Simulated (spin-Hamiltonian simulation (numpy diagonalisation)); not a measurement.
# Zeeman diagram of an aluminium centre

Levels of a spin Hamiltonian for a spin-1/2 centre with an aluminium nucleus with the field along y. Spin S = 1/2; g = 2.0205, 2.0270 and 2.0192 along x, y and z; A⊥(²⁷Al) = 349 MHz and A∥(²⁷Al) = 358 MHz.

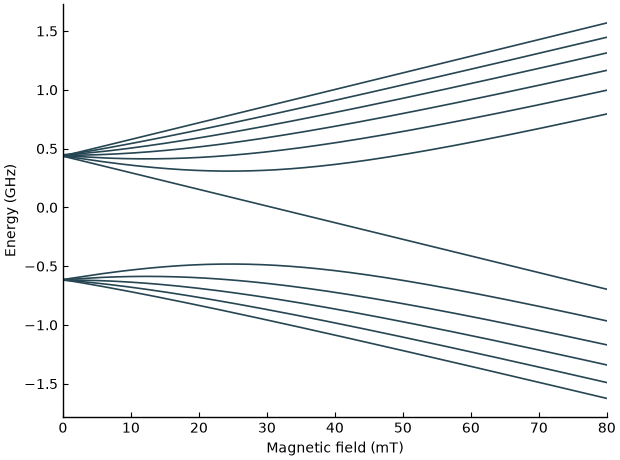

The diagram has 12 levels: 2S + 1 = 2 for the electron spin times 2I + 1 = 6 for the ²⁷Al nucleus. At zero field they fall into seven groups between 0 and 1070 MHz above the lowest. The splitting comes from the hyperfine coupling alone. Towards strong fields the slopes approach ±g μ_B/2h = ±14.2 GHz/T.

Values given without a source come from calculations.
